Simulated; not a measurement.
Consider WBr4Cl2.

```xyz
14
Lattice="12.1398 0.0000 0.0000 0.0000 13.3115 0.0000 0.0000 0.0000 3.3127" Properties=species:S:1:pos:R:3 pbc="T T T"
W     0.0000    0.0000    0.0000
W     6.0699    6.6558    0.0000
Br    4.1148    6.6558    1.6563
Br   10.1847    0.0000    1.6563
Br    1.9551    0.0000    1.6563
Br    8.0250    6.6558    1.6563
Br    0.0000    2.4013    0.0000
Br    6.0699    9.0570    0.0000
Br    0.0000   10.9103    0.0000
Br    6.0699    4.2545    0.0000
Cl    3.0349    9.9837    1.6563
Cl    9.1048    3.3279    1.6563
Cl    3.0349    3.3279    1.6563
Cl    9.1048    9.9837    1.6563
```

Space group Cmmm; a cell that goes back to a database of computed crystals (as listed there, or changed since), not necessarily the ambient phase; a generated structure, not necessarily the stable one.

These are results of an electronic-structure code, DFT PBE, scalar-relativistic, plane waves, PAW, not measurements.

Question: What will maps of the valence pseudo-density and electron localisation function show?

Answer: W–Br (2.56 Å): the density is about 0.5 e/Å³ at the midpoint; the ELF is about 0.45 at the midpoint.

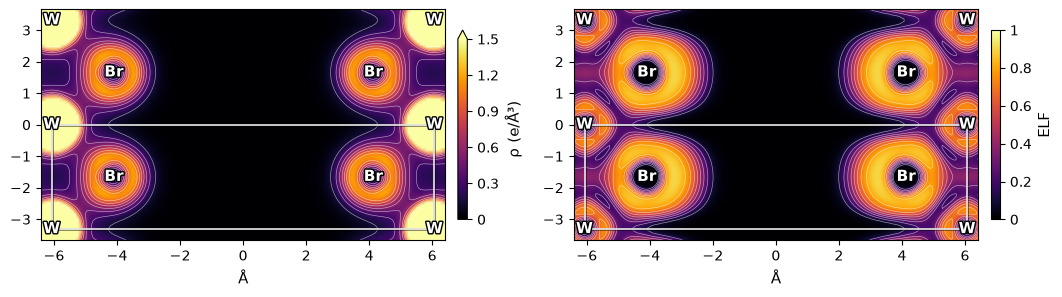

Computed valence pseudo-density and electron localisation function on the (010) plane of the conventional cell, in this order. 

The PBE cell relaxation behind this (7 atoms in its input) took 68 s on one thread of Arm Neoverse V1, with a peak memory of 0.64 GiB. Launch command: `dft run input.yaml --threads 1 --pin off --max-ram 2560MiB --backend cpu --events-out ev --progress --plain --runs-dir out`. The host was shared, so the time is rough. The program was a development build.
